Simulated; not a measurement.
# C: phonon dispersion

A single layer of C with a hexagonal cell, flat; a = 2.459 Å in the plane. Frequencies computed with PBEsol by linear response on a 7 × 7 × 1 mesh of wavevectors (a plane-wave cutoff of 420 eV and 21 × 21 × 1 k-points). The density of states beside it is slightly smoothed.

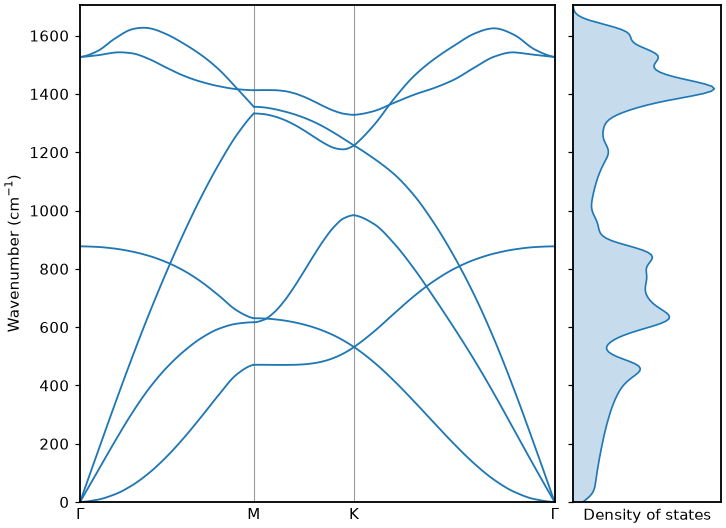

The primitive cell holds two atoms, which makes six branches: three acoustic ones and three optical ones. The top of the dispersion is 1625 cm⁻¹, reached between Γ and M, about 40 % of the way from Γ. The density of states peaks near 1418 cm⁻¹; half of all modes lie below 842 cm⁻¹. With these modes the heat capacity at 300 K is 35 % of the Dulong–Petit value. The zero-point energy comes to 171 meV per atom.

| point | frequencies (cm⁻¹) |
| --- | --- |
| Γ | 0.0 (3×), 877, 1527 (2×) |
| M | 471, 617, 630, 1333, 1356, 1413 |
| K | 532 (2×), 984, 1223 (2×), 1328 |

Measured cost: 1.7 min on 8 threads of Arm Neoverse V1, shared host (DFPT phonons, PBEsol, C, 2 atoms, k-mesh 21×21×1, cutoff 420 eV, q-mesh 7×7×1).
